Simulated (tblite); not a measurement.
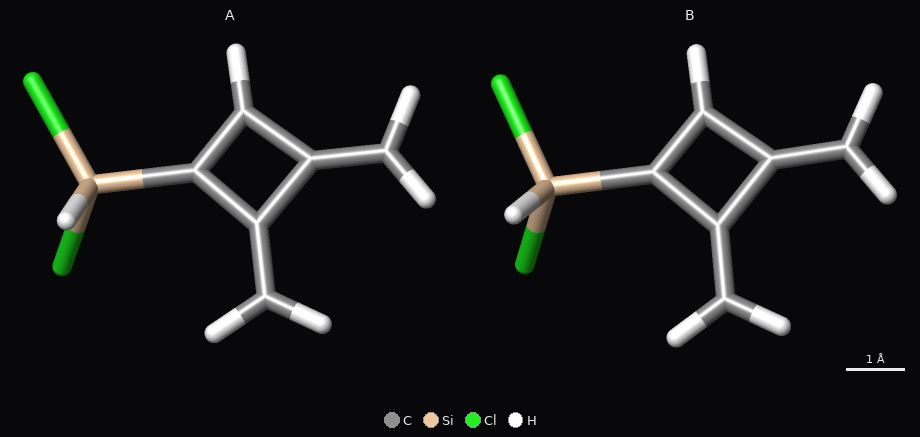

Two geometries of C$_{6}$H$_{6}$Cl$_{2}$Si, drawn at one scale. One is the start of a relaxation, the other its converged end. The picture is a stick view, seen at a tilt.

Method: GFN2-xTB geometry optimisation, gas phase (tblite). 

Question: Which one is relaxed?

Answer: Structure B is the relaxed one. An H atom moves most after the best rigid fit: 0.24 Å. Largest moves by element: H 0.24 Å, Cl 0.17 Å, C 0.08 Å, Si 0.07 Å. Among the contacts that change: Cl–Si 2.115 → 2.022 Å, Cl–Si 2.075 → 2.020 Å, H–Si 1.487 → 1.458 Å, C–C 1.460 → 1.486 Å. Among the angles between lasting bonds that change: C–Si–H 105.4° → 112.3°, C–C–H 116.1° → 121.5°, C–Si–Cl 112.9° → 108.1°. The energy falls by 22.0 kJ/mol in 64 geometry steps.

The GFN2-xTB geometry optimisation behind this (15 atoms in its input) took 1.1 s of wall time on one thread of Arm Neoverse N1, with a peak memory of 0.18 GiB. The host was shared with other jobs.
